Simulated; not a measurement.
# Density of states of liquid diethyl ether at 300 K

Liquid diethyl ether at 300 K. The cell, 75 atoms, is a snapshot of molecular dynamics with a classical force field. A PBE calculation by the program (a plane-wave cutoff of 420 eV and the Γ point alone). The curves show what each element contributes.

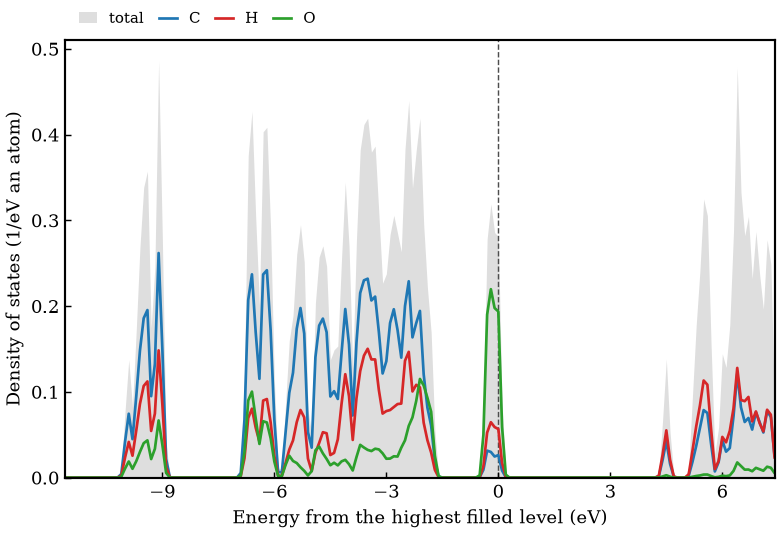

Filled and empty levels are 4.5 eV apart. Only the Γ point was run; other k-points may narrow this a little. The uppermost 1.5 eV of filled states are mostly O p (about 70 %), then H s (20 %). In the first eV above the gap, H s has the largest share (about 35 %). Above the gap the curves fall short of the total, since atomic orbitals describe the empty states only in part. The lone peak at 4.5 eV is a single level: the Γ point catches only the bottom of that band, and more k-points would fill the empty stretch above it. Gaps from PBE are as a rule too small. Another cell of the same composition would give somewhat different levels, above all at the edges of the gap, where single levels can stand apart from the rest.

The run (SCF and DOS, PBE+D3(BJ), H10C4O, 75 atoms, k-mesh 1×1×1, cutoff 420 eV) took 7.6 s on 4 threads of Arm Neoverse N1, shared host.
